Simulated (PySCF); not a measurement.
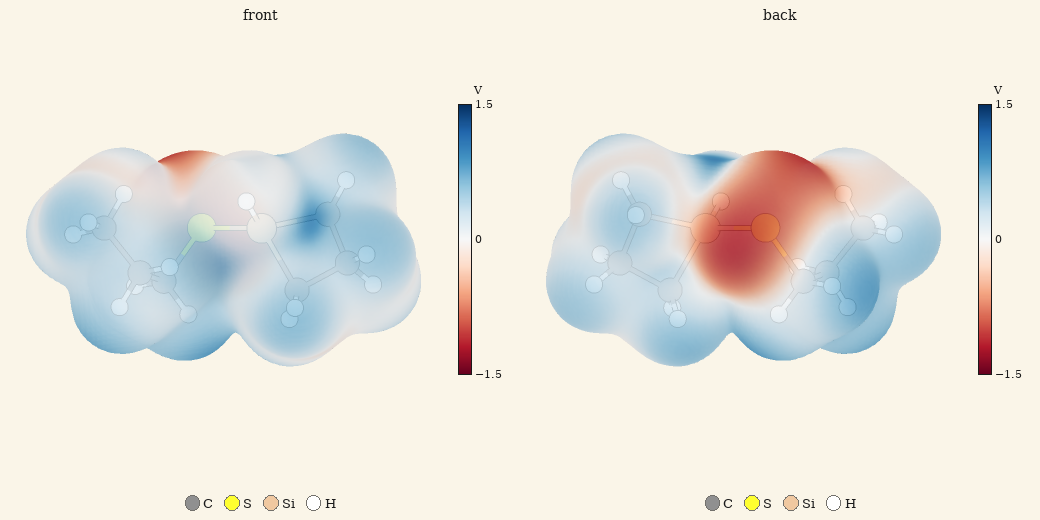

Figure 1: C6H14SSi. The molecular electrostatic potential painted on the density surface at 0.002 e/bohr³, seen from the front and from behind; red is negative and blue positive.

Geometry: GFN2-xTB.

Method: PySCF 2.14.0, PBE0/pcSseg-1, SCF density, gas phase, non-relativistic.

The calculation's input:

```
{"job": {"kind": "nmr", "xc": "PBE0", "basis": "pcSseg-1"}, "charge": 0, "multiplicity": 1}
C     -3.190792    -0.275923     1.026731
C     -2.376595    -0.311860    -0.259113
C     -1.659255     1.001422    -0.523854
S     -0.462205     1.461135     0.783591
Si     0.991604    -0.101676     0.559538
C      1.714742    -0.417832    -1.179096
C      3.138447    -0.272021    -0.609344
C      2.821345     0.384331     0.746980
H     -3.962486     0.488193     0.965967
H     -2.547406    -0.044348     1.872315
H     -3.667420    -1.236806     1.202986
H     -1.642514    -1.120214    -0.210967
H     -3.037526    -0.510570    -1.107407
H     -2.368460     1.828023    -0.546902
H     -1.117178     0.969065    -1.468411
H      0.565352    -1.297594     1.290926
H      1.524750    -1.373222    -1.661033
H      1.492895     0.365942    -1.901950
H      3.588921    -1.252075    -0.460198
H      3.804668     0.315740    -1.239317
H      3.373612    -0.036733     1.581532
H      3.005093     1.456408     0.735391
```

Command:

```sh
OMP_NUM_THREADS=1 python probes_run.py task.json out
```

Which sites attract a positive test charge, and which a negative one?

Answer. A positive charge is drawn to the negative regions and a negative charge to the positive ones. The most negative region (about −1.1 V) lies over S4, the most positive (about +0.9 V) over Si5.

How polar is the molecule by this calculation?

Answer. Its dipole moment is 1.68 D.

Run time: the PBE0/pcSseg-1 NMR shielding run behind this (22 atoms in its input) needed 78 s on one thread of Intel Xeon Platinum 8488C, with a peak memory of 1 GiB. The host was shared, so the time is rough.
